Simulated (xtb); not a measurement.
C₂H₃AlCl₃N (charge +1): energy and gradient calculation

C₂H₃AlCl₃N (Al(NCMe)Cl3), charge +1, multiplicity 2, computed with GFN1-xTB (xtb 6.7.1).

The geometry is that of the parent species in another charge or spin state. The geometry comes from this level: GFN2-xTB.

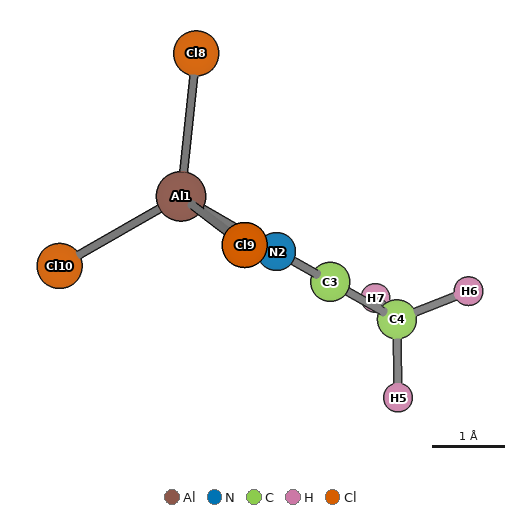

**Figure 1.** The input geometry (ball-and-stick view, seen at a tilt; atoms are numbered from 1 in the order of the input). Sticks mark near contacts. Bond lengths as drawn: Al–Cl 2.05 Å, Al–N 2.04 Å, C–C 1.42 Å, C–H 1.09 Å and C–N 1.15 Å.

Input file (struc.tmol):
```
$coord
      0.000151178090      0.008598253867     -4.501063067201  al
     -0.020503528452      0.005291233149     -0.650746088276  n
     -0.011168281397     -0.001360602810      1.514180851879  c
      0.001341705548     -0.007615596282      4.198291147514  c
     -1.936459051688     -0.071299366682      4.894655224438  h
      0.921751711809      1.702813313639      4.885225491076  h
      1.028955874859     -1.659406304556      4.876324881029  h
      3.841624238752      0.010204521073     -5.045153013003  cl
     -1.915369708137      3.327977780817     -5.085177412323  cl
     -1.910324139384     -3.315203232215     -5.086538015133  cl
$end
```

File detailed.inp:
```
$chrg 1
$spin 1
$end
```

Hardware: 1 thread of Intel Xeon @ 2.50GHz (Skylake/Cascade Lake), 16 GiB of memory available, shared host.

Launched with:
```bash
xtb --grad -I detailed.inp --gfn 1 --parallel 1 -- struc.tmol > xtb.out 2> xtb.err
```

Log:
```
* xtb version 6.7.1
   ID    Z sym.   atoms
    1   13 al     1
    2    7 n      2
    3    6 c      3, 4
    4    1 h      5-7
    5   17 cl     8-10

           -------------------------------------------------
          |                Calculation Setup                |
           -------------------------------------------------

          program call               : xtb --grad -I detailed.inp --gfn 1 --parallel 1 -- struc.tmol
          coordinate file            : struc.tmol
          omp threads                :                     1

           -------------------------------------------------
          |                 G F N 1 - x T B                 |
           -------------------------------------------------

      * Hamiltonian:
        H0-scaling (s, p, d)           1.850000    2.250000    2.000000
        zeta-weighting                 0.000000
      * Dispersion:
        s8                             2.400000
        a1                             0.630000
        a2                             5.000000
        s9                             0.000000
      * Repulsion:
        kExp                           1.500000
        rExp                           1.000000
      * Coulomb:
        alpha                          2.000000
        third order                    atomic
        anisotropic                    false
      * Halogen bond correction:
        rad-scale                      1.300000
        damping                        0.440000

          ...................................................
          :                      SETUP                      :
          :.................................................:
          :  # basis functions                  58          :
          :  # atomic orbitals                  54          :
          :  # shells                           24          :
          :  # electrons                        39          :
          :  # halogen bonds                     3          :
          :  max. iterations                   250          :
          :  Hamiltonian                  GFN1-xTB          :
          :  restarted?                      false          :
          :  GBSA solvation                  false          :
          :  PC potential                    false          :
          :  electronic temp.          300.0000000     K    :
          :  accuracy                    1.0000000          :
          :  -> integral cutoff          0.2500000E+02      :
          :  -> integral neglect         0.1000000E-07      :
          :  -> SCF convergence          0.1000000E-05 Eh   :
          :  -> wf. convergence          0.2000000E-04 e    :
          :  Broyden damping             0.4000000          :
          :  net charge                          1          :
          :  unpaired electrons                  1          :
          ...................................................

 iter      E             dE          RMSdq      gap      omega  full diag
   1    -22.9409799 -0.229410E+02  0.737E+00    5.85       0.0  T
   2    -22.9757978 -0.348179E-01  0.434E+00    5.33       1.0  T
   3    -22.9656113  0.101865E-01  0.154E+00    5.44       1.0  T
   4    -22.9480033  0.176080E-01  0.192E+00    5.31       1.0  T
   5    -22.9772488 -0.292455E-01  0.343E-01    5.45       1.0  T
   6    -22.9769709  0.277879E-03  0.387E-01    5.49       1.0  T
   7    -22.9779530 -0.982120E-03  0.169E-01    5.50       1.0  T
   8    -22.9779731 -0.201130E-04  0.158E-01    5.50       1.0  T
   9    -22.9779507  0.224418E-04  0.166E-01    5.49       1.0  T
  10    -22.9781780 -0.227294E-03  0.995E-03    5.49       3.2  T
  11    -22.9781774  0.583231E-06  0.132E-02    5.49       2.4  T
  12    -22.9781788 -0.136411E-05  0.262E-03    5.49      12.1  T
  13    -22.9781788 -0.522632E-07  0.704E-04    5.49      44.9  T
  14    -22.9781788 -0.405971E-08  0.128E-05    5.49    2471.7  T
  15    -22.9781788 -0.108713E-11  0.633E-06    5.49    4995.0  T

   *** convergence criteria satisfied after 15 iterations ***

         #    Occupation            Energy/Eh            Energy/eV
      -------------------------------------------------------------
         1        2.0000           -1.1086421             -30.1677
       ...           ...                  ...                  ...
        14        2.0000           -0.6641790             -18.0732
        15        2.0000           -0.6406560             -17.4331
        16        2.0000           -0.6406328             -17.4325
        17        2.0000           -0.6405378             -17.4299
        18        1.8223           -0.6299457             -17.1417
        19        1.8207           -0.6299353             -17.1414
        20        1.3571           -0.6279316             -17.0869 (HOMO)
        21                         -0.4262284             -11.5983 (LUMO)
        22                         -0.4262196             -11.5980
        23                         -0.3898308             -10.6078
        24                         -0.3104897              -8.4489
        25                         -0.2421232              -6.5885
       ...                                ...                  ...
        54                          1.1350271              30.8857
      -------------------------------------------------------------
                  HL-Gap            0.2017032 Eh            5.4886 eV
             Fermi-level           -0.5777852 Eh          -15.7223 eV

 SCC (total)                   0 d,  0 h,  0 min,  0.025 sec
 SCC setup                      ...        0 min,  0.000 sec (  0.513%)
 Dispersion                     ...        0 min,  0.000 sec (  0.171%)
 classical contributions        ...        0 min,  0.000 sec (  0.099%)
 integral evaluation            ...        0 min,  0.005 sec ( 21.214%)
 iterations                     ...        0 min,  0.010 sec ( 39.118%)
 molecular gradient             ...        0 min,  0.009 sec ( 37.636%)
 printout                       ...        0 min,  0.000 sec (  1.191%)

         :::::::::::::::::::::::::::::::::::::::::::::::::::::
         ::                     SUMMARY                     ::
         :::::::::::::::::::::::::::::::::::::::::::::::::::::
         :: total energy             -22.772805333886 Eh    ::
         :: gradient norm              0.035895748387 Eh/a0 ::
         :: HOMO-LUMO gap              5.488623183030 eV    ::
         ::.................................................::
         :: SCC energy               -22.978178834094 Eh    ::
         :: -> electrostatic           0.103190102143 Eh    ::
         :: repulsion energy           0.210343325628 Eh    ::
         :: dispersion energy         -0.004969825419 Eh    ::
         :: halogen bond corr.         0.000000000000 Eh    ::
         :: add. restraining           0.000000000000 Eh    ::
         :: total charge               1.000000000127 e     ::
         :::::::::::::::::::::::::::::::::::::::::::::::::::::

           -------------------------------------------------
          |                Property Printout                |
           -------------------------------------------------

    * Orbital Energies and Occupations

         #    Occupation            Energy/Eh            Energy/eV
      -------------------------------------------------------------
         1        2.0000           -1.1086421             -30.1677
       ...           ...                  ...                  ...
         8        2.0000           -0.7393134             -20.1177
         9        2.0000           -0.7235688             -19.6893
        10        2.0000           -0.6929231             -18.8554
        11        2.0000           -0.6821057             -18.5610
        12        2.0000           -0.6820987             -18.5609
        13        2.0000           -0.6642094             -18.0741
        14        2.0000           -0.6641790             -18.0732
        15        2.0000           -0.6406560             -17.4331
        16        2.0000           -0.6406328             -17.4325
        17        2.0000           -0.6405378             -17.4299
        18        1.8223           -0.6299457             -17.1417
        19        1.8207           -0.6299353             -17.1414
        20        1.3571           -0.6279316             -17.0869 (HOMO)
        21                         -0.4262284             -11.5983 (LUMO)
        22                         -0.4262196             -11.5980
        23                         -0.3898308             -10.6078
        24                         -0.3104897              -8.4489
        25                         -0.2421232              -6.5885
        26                         -0.2400027              -6.5308
        27                         -0.2399542              -6.5295
        28                         -0.2363955              -6.4326
        29                         -0.2363570              -6.4316
        30                         -0.2306637              -6.2767
        31                         -0.2306279              -6.2757
       ...                                ...                  ...
        54                          1.1350271              30.8857
      -------------------------------------------------------------
                  HL-Gap            0.2017032 Eh            5.4886 eV
             Fermi-level           -0.5777852 Eh          -15.7223 eV

  Mulliken/CM5 charges         n(s)   n(p)   n(d)
     1al    0.37417  0.26588   0.813  1.066  0.748
     2n    -0.22956 -0.39121   1.567  3.663  0.000
     3c     0.29776  0.40720   1.088  2.615  0.000
     4c    -0.08162 -0.22124   1.008  3.074  0.000
     5h     0.11058  0.16373   0.889  0.000  0.000
     6h     0.11050  0.16364   0.889  0.000  0.000
     7h     0.11045  0.16361   0.890  0.000  0.000
     8cl    0.10209  0.14890   1.877  5.029 -0.008
     9cl    0.10284  0.14982   1.877  5.028 -0.008
    10cl    0.10277  0.14967   1.877  5.028 -0.008

Wiberg/Mayer (AO) data.
largest (>0.10) Wiberg bond orders for each atom

 ---------------------------------------------------------------------------
     #   Z sym  total        # sym  WBO       # sym  WBO       # sym  WBO
 ---------------------------------------------------------------------------
     1  13 al   4.065 --     9 cl   1.176    10 cl   1.175     8 cl   1.174
                             2 n    0.490
     2   7 n    3.369 --     3 c    2.701     1 al   0.490
     3   6 c    3.914 --     2 n    2.701     4 c    1.102
     4   6 c    3.977 --     3 c    1.102     7 h    0.937     5 h    0.937
                             6 h    0.937
     5   1 h    0.988 --     4 c    0.937
     6   1 h    0.988 --     4 c    0.937
     7   1 h    0.988 --     4 c    0.937
     8  17 cl   1.357 --     1 al   1.174
     9  17 cl   1.359 --     1 al   1.176
    10  17 cl   1.358 --     1 al   1.175
 ---------------------------------------------------------------------------

Topologies differ in total number of bonds
Writing topology from bond orders to xtbtopo.mol

 dipole moment from electron density (au)
     X       Y       Z
   0.0012   0.0014  -1.0056  total (Debye):    2.556

           -------------------------------------------------
          | TOTAL ENERGY              -22.772805333886 Eh   |
          | GRADIENT NORM               0.035895748387 Eh/α |
          | HOMO-LUMO GAP               5.488623183030 eV   |
           -------------------------------------------------

------------------------------------------------------------------------
------------------------------------------------------------------------
 total:
 *  cpu-time:     0 d,  0 h,  0 min,  0.036 sec
 * ratio c/w:     1.000 speedup
 SCF:
 *  cpu-time:     0 d,  0 h,  0 min,  0.025 sec
 * ratio c/w:     1.000 speedup
```

Standard error:
```
normal termination of xtb
```

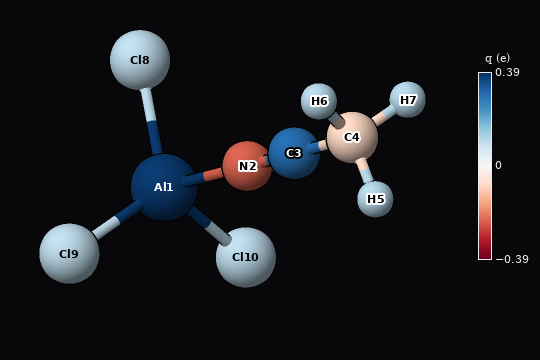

**Figure 2.** Mulliken charges, as the colour of each atom (ball-and-stick view, seen at a tilt; atoms are numbered from 1 in the order of the input). By element: Al +0.37, N −0.23, C −0.08 to +0.30, H +0.11 and Cl +0.10 e.

Results in brief:

- outcome: converged
- electrons treated: 39
- total energy: −22.772805 hartree
- dispersion energy: −0.004970 hartree
- basis functions: 58
- largest force: 0.902 eV/Å
- peak memory: 0.071 GiB
